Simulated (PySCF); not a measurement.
Run report: PBr, single-point calculation (part 2 of 2)

The same run, continued: PBr, multiplicity 3; ROHF/crenbl, casscf (PySCF 2.14.0). The run did not end well.

Geometry of the input (Å):
```
P  0.0000  0.0000  0.0000
Br 0.0000  0.0000  6.8670
```

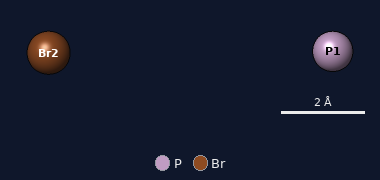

**Figure 1.** The structure as given in the input (ball-and-stick view, seen on its broad side; atoms are numbered from 1 in the order of the input).

## Output, continued
```
Density matrix diagonal elements [1.00013324 1.04598357 1.94389808 0.99819722 0.98805707 0.00550422
 0.00406436 0.01416224]
CASSCF energy = -159.414344242804
CASCI E = -159.414344242804  E(CI) = -7.24099251796801  S^2 = 3.0182178
Natural occ [1.99033508 1.00000098 0.99968111 0.99846874 0.99846787 0.00550301
 0.00377177 0.00377144]
Natural orbital (expansion on meta-Lowdin AOs) in CAS space
               #1        #2        #3        #4        #5
0 P 3s          -0.90799  -0.00005   0.00486  -0.00000   0.00001
0 P 4s          -0.15915   0.00001  -0.00120   0.00000  -0.00000
0 P 5s          -0.37378  -0.00003   0.00311  -0.00000   0.00000
0 P 6s           0.10243   0.00002  -0.00176   0.00000  -0.00000
0 P 3px         -0.00003   0.00425  -0.00557  -0.09575   0.16865
0 P 3py          0.00093  -0.00195   0.19513  -0.00228   0.00513
0 P 3pz          0.00002  -0.01205   0.00266  -0.85281  -0.48376
0 P 4px          0.00015  -0.02141   0.02789   0.48218  -0.84935
0 P 4py         -0.00544   0.00977  -0.97681   0.01146  -0.02582
0 P 4pz          0.00000   0.00119  -0.00028   0.08467   0.04801
0 P 5px         -0.00003  -0.00002   0.00017   0.00056  -0.00097
0 P 5py          0.00092   0.00006  -0.00605   0.00001  -0.00003
0 P 5pz         -0.00000   0.00203  -0.00044   0.14367   0.08151
0 P 6px         -0.00002   0.00186  -0.00235  -0.04188   0.07378
0 P 6py          0.00089  -0.00082   0.08225  -0.00099   0.00224
0 P 6pz          0.00000  -0.00052   0.00011  -0.03664  -0.02079
1 Br 4s          0.00002  -0.00000   0.00000  -0.00000   0.00000
1 Br 5s          0.00001   0.00000  -0.00005   0.00000  -0.00000
1 Br 6s          0.00001  -0.00000   0.00003  -0.00000   0.00000
1 Br 4px         0.00000   0.00019   0.00002  -0.00000  -0.00000
1 Br 4py         0.00001  -0.12096  -0.00129   0.00001   0.00301
1 Br 4pz         0.00001   0.21212   0.00226   0.00000  -0.00528
1 Br 5px         0.00007   0.00075  -0.00028   0.00000  -0.00003
1 Br 5py        -0.00006   0.48018   0.00513  -0.00001  -0.01194
1 Br 5pz        -0.00003  -0.84204  -0.00898  -0.00001   0.02093
1 Br 6px         0.00018   0.00376  -0.00020   0.00000  -0.00010
1 Br 6py         0.00000  -0.00216  -0.00002  -0.00001   0.00005
1 Br 6pz        -0.00000  -0.00379  -0.00004   0.00001   0.00008
1 Br 3dxy        0.00000   0.00000   0.00000  -0.00000  -0.00000
1 Br 3dyz        0.00000   0.00000   0.00000  -0.00000  -0.00000
1 Br 3dz^2      -0.00000  -0.00000  -0.00000   0.00000  -0.00000
1 Br 3dxz       -0.00000   0.00000  -0.00000   0.00000  -0.00000
1 Br 3dx2-y2     0.00000  -0.00000  -0.00000   0.00000   0.00000
1 Br 4dxy        0.00000   0.00000   0.00000  -0.00000   0.00000
1 Br 4dyz       -0.00000  -0.00000  -0.00000   0.00000   0.00000
1 Br 4dz^2      -0.00000   0.00000   0.00000  -0.00000   0.00000
1 Br 4dxz        0.00000  -0.00000  -0.00000  -0.00000   0.00000
1 Br 4dx2-y2    -0.00000   0.00000  -0.00000  -0.00000  -0.00000
1 Br 5dxy       -0.00000  -0.00000  -0.00000   0.00000  -0.00000
1 Br 5dyz        0.00000   0.00000   0.00000  -0.00000  -0.00000
1 Br 5dz^2       0.00000  -0.00000  -0.00000   0.00000  -0.00000
1 Br 5dxz       -0.00000   0.00000   0.00000   0.00000  -0.00000
1 Br 5dx2-y2     0.00000  -0.00000   0.00000   0.00000   0.00000
1 Br 6dxy        0.00000   0.00000   0.00000   0.00000   0.00000
1 Br 6dyz       -0.00000  -0.00000  -0.00000   0.00000   0.00000
1 Br 6dz^2      -0.00000   0.00000   0.00000  -0.00000   0.00000
1 Br 6dxz       -0.00000  -0.00000  -0.00000  -0.00000   0.00000
1 Br 6dx2-y2    -0.00000   0.00000  -0.00000   0.00000  -0.00000
               #6        #7        #8
0 P 3s          -0.10029  -0.00001   0.00000
0 P 4s          -0.72449  -0.00004   0.00002
0 P 5s           0.43510   0.00002  -0.00001
0 P 6s          -0.42992  -0.00002   0.00001
0 P 3px          0.00222   0.21955  -0.12501
0 P 3py         -0.07766   0.00669  -0.00297
0 P 3pz          0.00001   0.00540   0.00950
0 P 4px          0.00006   0.00730  -0.00417
0 P 4py         -0.00195   0.00022  -0.00010
0 P 4pz          0.00077   0.44225   0.77685
0 P 5px         -0.00716  -0.72365   0.41204
0 P 5py          0.25008  -0.02204   0.00979
0 P 5pz         -0.00037  -0.21181  -0.37207
0 P 6px         -0.00428  -0.42734   0.24333
0 P 6py          0.14922  -0.01302   0.00578
0 P 6pz          0.00011   0.06543   0.11492
1 Br 4s         -0.00000   0.00000  -0.00000
1 Br 5s          0.00000   0.00000  -0.00000
1 Br 6s         -0.00001  -0.00000   0.00000
1 Br 4px        -0.00001  -0.00000   0.00000
1 Br 4py         0.00000  -0.00001  -0.00001
1 Br 4pz        -0.00000   0.00001  -0.00001
1 Br 5px         0.00002   0.00002  -0.00001
1 Br 5py        -0.00000   0.00001   0.00001
1 Br 5pz        -0.00000  -0.00001   0.00001
1 Br 6px         0.00007   0.00001  -0.00000
1 Br 6py        -0.00000   0.00002   0.00003
1 Br 6pz        -0.00000   0.00004  -0.00002
1 Br 3dxy       -0.00000  -0.00000   0.00000
1 Br 3dyz       -0.00000  -0.00000   0.00000
1 Br 3dz^2       0.00000   0.00000  -0.00000
1 Br 3dxz       -0.00000  -0.00000  -0.00000
1 Br 3dx2-y2     0.00000   0.00000  -0.00000
1 Br 4dxy       -0.00000   0.00000   0.00000
1 Br 4dyz       -0.00000   0.00000  -0.00000
1 Br 4dz^2       0.00000  -0.00000   0.00000
1 Br 4dxz       -0.00000   0.00000  -0.00000
1 Br 4dx2-y2     0.00000   0.00000   0.00000
1 Br 5dxy        0.00000  -0.00000  -0.00000
1 Br 5dyz        0.00000  -0.00000  -0.00000
1 Br 5dz^2      -0.00000   0.00000  -0.00000
1 Br 5dxz        0.00000  -0.00000  -0.00000
1 Br 5dx2-y2    -0.00000  -0.00000  -0.00000
1 Br 6dxy       -0.00000   0.00000  -0.00000
1 Br 6dyz       -0.00000   0.00000  -0.00000
1 Br 6dz^2       0.00000  -0.00000   0.00000
1 Br 6dxz       -0.00000   0.00000   0.00000
1 Br 6dx2-y2     0.00000   0.00000  -0.00000
<mo_coeff-mcscf|mo_coeff-hf>  1      1        0.97102974
<mo_coeff-mcscf|mo_coeff-hf>  2      2        0.95774330
<mo_coeff-mcscf|mo_coeff-hf>  3      3        0.98540935
<mo_coeff-mcscf|mo_coeff-hf>  4      5        0.93542742
<mo_coeff-mcscf|mo_coeff-hf>  5      4        0.93527821
<mo_coeff-mcscf|mo_coeff-hf>  6      6        0.99998467
<mo_coeff-mcscf|mo_coeff-hf>  7      9       -0.97962084
<mo_coeff-mcscf|mo_coeff-hf>  8      8        0.98875038
<mo_coeff-mcscf|mo_coeff-hf>  9      11       0.96365595
<mo_coeff-mcscf|mo_coeff-hf>  10     10       0.95036541
<mo_coeff-mcscf|mo_coeff-hf>  11     7       -0.97591648
<mo_coeff-mcscf|mo_coeff-hf>  12     12       0.99999731
<mo_coeff-mcscf|mo_coeff-hf>  13     13       0.99999691
<mo_coeff-mcscf|mo_coeff-hf>  14     14       0.95555680
<mo_coeff-mcscf|mo_coeff-hf>  15     15       0.99953122
<mo_coeff-mcscf|mo_coeff-hf>  16     16       0.99951996
<mo_coeff-mcscf|mo_coeff-hf>  17     17       0.95601420
<mo_coeff-mcscf|mo_coeff-hf>  18     18       0.98952055
<mo_coeff-mcscf|mo_coeff-hf>  19     20       0.99892494
<mo_coeff-mcscf|mo_coeff-hf>  20     19       0.98977392
<mo_coeff-mcscf|mo_coeff-hf>  21     21       0.99991862
<mo_coeff-mcscf|mo_coeff-hf>  22     22       0.97104621
<mo_coeff-mcscf|mo_coeff-hf>  23     23       0.95595416
<mo_coeff-mcscf|mo_coeff-hf>  24     24       0.98323030
<mo_coeff-mcscf|mo_coeff-hf>  25     26       0.94708968
<mo_coeff-mcscf|mo_coeff-hf>  26     25       0.94694251
<mo_coeff-mcscf|mo_coeff-hf>  27     27       0.99888343
<mo_coeff-mcscf|mo_coeff-hf>  28     28       0.99887864
<mo_coeff-mcscf|mo_coeff-hf>  29     29       0.99989765
<mo_coeff-mcscf|mo_coeff-hf>  30     30       0.99947451
<mo_coeff-mcscf|mo_coeff-hf>  31     31       0.99053059
<mo_coeff-mcscf|mo_coeff-hf>  32     32       0.98269162
<mo_coeff-mcscf|mo_coeff-hf>  33     33       0.99169666
<mo_coeff-mcscf|mo_coeff-hf>  34     34       0.97127169
<mo_coeff-mcscf|mo_coeff-hf>  35     35       0.95734788
<mo_coeff-mcscf|mo_coeff-hf>  36     36       0.98470632
<mo_coeff-mcscf|mo_coeff-hf>  37     38       0.93757607
<mo_coeff-mcscf|mo_coeff-hf>  38     37       0.93742849
<mo_coeff-mcscf|mo_coeff-hf>  39     39       0.99999624
<mo_coeff-mcscf|mo_coeff-hf>  40     40       0.99999473
<mo_coeff-mcscf|mo_coeff-hf>  41     41       0.99995273
<mo_coeff-mcscf|mo_coeff-hf>  42     42       0.99995260
<mo_coeff-mcscf|mo_coeff-hf>  43     43       0.97156885
<mo_coeff-mcscf|mo_coeff-hf>  44     44       0.95509576
<mo_coeff-mcscf|mo_coeff-hf>  45     45       0.98188887
<mo_coeff-mcscf|mo_coeff-hf>  46     47       0.94251811
<mo_coeff-mcscf|mo_coeff-hf>  47     46       0.94237322
<mo_coeff-mcscf|mo_coeff-hf>  48     48       0.99999991
** Largest CI components **
  [alpha occ-orbitals] [beta occ-orbitals]            CI coefficient
  [1 2 3 4]            [0 1]                          -0.213439159004
  [1 2 3 4]            [0 2]                           0.967639097319
 ** Mulliken pop on meta-lowdin orthogonal AOs  **
 ** Mulliken pop  **
pop of  0 P 3s            1.64099
pop of  0 P 4s            0.05331
pop of  0 P 5s            0.27912
pop of  0 P 6s            0.02190
pop of  0 P 3px           0.03784
pop of  0 P 3py           0.03813
pop of  0 P 3pz           0.95999
pop of  0 P 4px           0.95367
pop of  0 P 4py           0.95480
pop of  0 P 4pz           0.01247
pop of  0 P 5px           0.00262
pop of  0 P 5py           0.00038
pop of  0 P 5pz           0.02794
pop of  0 P 6px           0.00811
pop of  0 P 6py           0.00690
pop of  0 P 6pz           0.00184
pop of  1 Br 4s           1.30492
pop of  1 Br 5s           0.06025
pop of  1 Br 6s           0.63484
pop of  1 Br 4px          0.00489
pop of  1 Br 4py          0.10072
pop of  1 Br 4pz          0.07302
pop of  1 Br 5px          0.05864
pop of  1 Br 5py          1.65278
pop of  1 Br 5pz          1.17201
pop of  1 Br 6px          1.93645
pop of  1 Br 6py          0.00110
pop of  1 Br 6pz          0.00037
pop of  1 Br 3dxy         1.99996
pop of  1 Br 3dyz         1.99997
pop of  1 Br 3dz^2        1.99996
pop of  1 Br 3dxz         1.99997
pop of  1 Br 3dx2-y2      1.99997
pop of  1 Br 4dxy         0.00000
pop of  1 Br 4dyz         0.00000
pop of  1 Br 4dz^2        0.00001
pop of  1 Br 4dxz         0.00001
pop of  1 Br 4dx2-y2      0.00000
pop of  1 Br 5dxy         0.00002
pop of  1 Br 5dyz         0.00002
pop of  1 Br 5dz^2        0.00003
pop of  1 Br 5dxz         0.00003
pop of  1 Br 5dx2-y2      0.00002
pop of  1 Br 6dxy         0.00000
pop of  1 Br 6dyz         0.00000
pop of  1 Br 6dz^2        0.00000
pop of  1 Br 6dxz         0.00000
pop of  1 Br 6dx2-y2      0.00000
 ** Mulliken atomic charges  **
charge of    0P =     -0.00000
charge of    1Br =      0.00000
Mulliken spin population analysis on meta-Lowdin AOs:
 ** Mulliken pop on meta-lowdin orthogonal AOs  **
 ** Mulliken pop  **
pop of  0 P 3s           -0.00094
pop of  0 P 4s           -0.00386
pop of  0 P 5s            0.00524
pop of  0 P 6s            0.00127
pop of  0 P 3px           0.03760
pop of  0 P 3py           0.03807
pop of  0 P 3pz           0.95836
pop of  0 P 4px           0.95205
pop of  0 P 4py           0.95450
pop of  0 P 4pz           0.01140
pop of  0 P 5px           0.00188
pop of  0 P 5py          -0.00001
pop of  0 P 5pz           0.02786
pop of  0 P 6px           0.00793
pop of  0 P 6py           0.00676
pop of  0 P 6pz           0.00183
pop of  1 Br 4s           0.00000
pop of  1 Br 5s           0.00000
pop of  1 Br 6s           0.00000
pop of  1 Br 4px         -0.00000
pop of  1 Br 4py         -0.01464
pop of  1 Br 4pz         -0.04502
pop of  1 Br 5px         -0.00000
pop of  1 Br 5py         -0.23073
pop of  1 Br 5pz         -0.70951
pop of  1 Br 6px         -0.00001
pop of  1 Br 6py         -0.00000
pop of  1 Br 6pz         -0.00001
pop of  1 Br 3dxy         0.00000
pop of  1 Br 3dyz        -0.00000
pop of  1 Br 3dz^2        0.00000
pop of  1 Br 3dxz        -0.00000
pop of  1 Br 3dx2-y2      0.00000
pop of  1 Br 4dxy         0.00000
pop of  1 Br 4dyz        -0.00000
pop of  1 Br 4dz^2        0.00000
pop of  1 Br 4dxz        -0.00000
pop of  1 Br 4dx2-y2      0.00000
pop of  1 Br 5dxy         0.00000
pop of  1 Br 5dyz        -0.00000
pop of  1 Br 5dz^2        0.00000
pop of  1 Br 5dxz        -0.00000
pop of  1 Br 5dx2-y2      0.00000
pop of  1 Br 6dxy         0.00000
pop of  1 Br 6dyz        -0.00000
pop of  1 Br 6dz^2        0.00000
pop of  1 Br 6dxz        -0.00000
pop of  1 Br 6dx2-y2      0.00000
 ** Mulliken atomic charges  **
charge of    0P =      2.00006
charge of    1Br =     17.99994
spop of 0 P 3s         -0.00094
spop of 0 P 4s         -0.00386
spop of 0 P 5s          0.00524
spop of 0 P 6s          0.00127
spop of 0 P 3px         0.03760
spop of 0 P 3py         0.03807
spop of 0 P 3pz         0.95836
spop of 0 P 4px         0.95205
spop of 0 P 4py         0.95450
spop of 0 P 4pz         0.01140
spop of 0 P 5px         0.00188
spop of 0 P 5py        -0.00001
spop of 0 P 5pz         0.02786
spop of 0 P 6px         0.00793
spop of 0 P 6py         0.00676
spop of 0 P 6pz         0.00183
spop of 1 Br 4s         0.00000
spop of 1 Br 5s         0.00000
spop of 1 Br 6s         0.00000
spop of 1 Br 4px       -0.00000
spop of 1 Br 4py       -0.01464
spop of 1 Br 4pz       -0.04502
spop of 1 Br 5px       -0.00000
spop of 1 Br 5py       -0.23073
spop of 1 Br 5pz       -0.70951
spop of 1 Br 6px       -0.00001
spop of 1 Br 6py       -0.00000
spop of 1 Br 6pz       -0.00001
spop of 1 Br 3dxy       0.00000
spop of 1 Br 3dyz      -0.00000
spop of 1 Br 3dz^2      0.00000
spop of 1 Br 3dxz      -0.00000
spop of 1 Br 3dx2-y2    0.00000
spop of 1 Br 4dxy       0.00000
spop of 1 Br 4dyz      -0.00000
spop of 1 Br 4dz^2      0.00000
spop of 1 Br 4dxz      -0.00000
spop of 1 Br 4dx2-y2    0.00000
spop of 1 Br 5dxy       0.00000
spop of 1 Br 5dyz      -0.00000
spop of 1 Br 5dz^2      0.00000
spop of 1 Br 5dxz      -0.00000
spop of 1 Br 5dx2-y2    0.00000
spop of 1 Br 6dxy       0.00000
spop of 1 Br 6dyz      -0.00000
spop of 1 Br 6dz^2      0.00000
spop of 1 Br 6dxz      -0.00000
spop of 1 Br 6dx2-y2    0.00000
Mulliken atomic spins:
spin of  0P =      2.99994
spin of  1Br =     -0.99994
Dipole moment(X, Y, Z, Debye): -0.00042, -0.00035, -1.63632
orbital energies (hartree): [-0.3966 -0.3913 -0.3348 -0.2452 -0.1952 -0.0574  0.4062  0.5764]
```

## What the run reported

```tsv
quantity	value
outcome	not converged
SCF energy	−159.297070 hartree
dipole moment	1.64 D
hardware	1 CPU thread, shared host
wall time	4.8 s
```

## What went wrong

The run did not converge. Its last values aren't those of a finished run. The SCF reached its limit of 50 cycles, and the later steps ran on the unconverged orbitals.

Hardware: one thread of AMD EPYC 9R45. The machine was shared with other jobs.
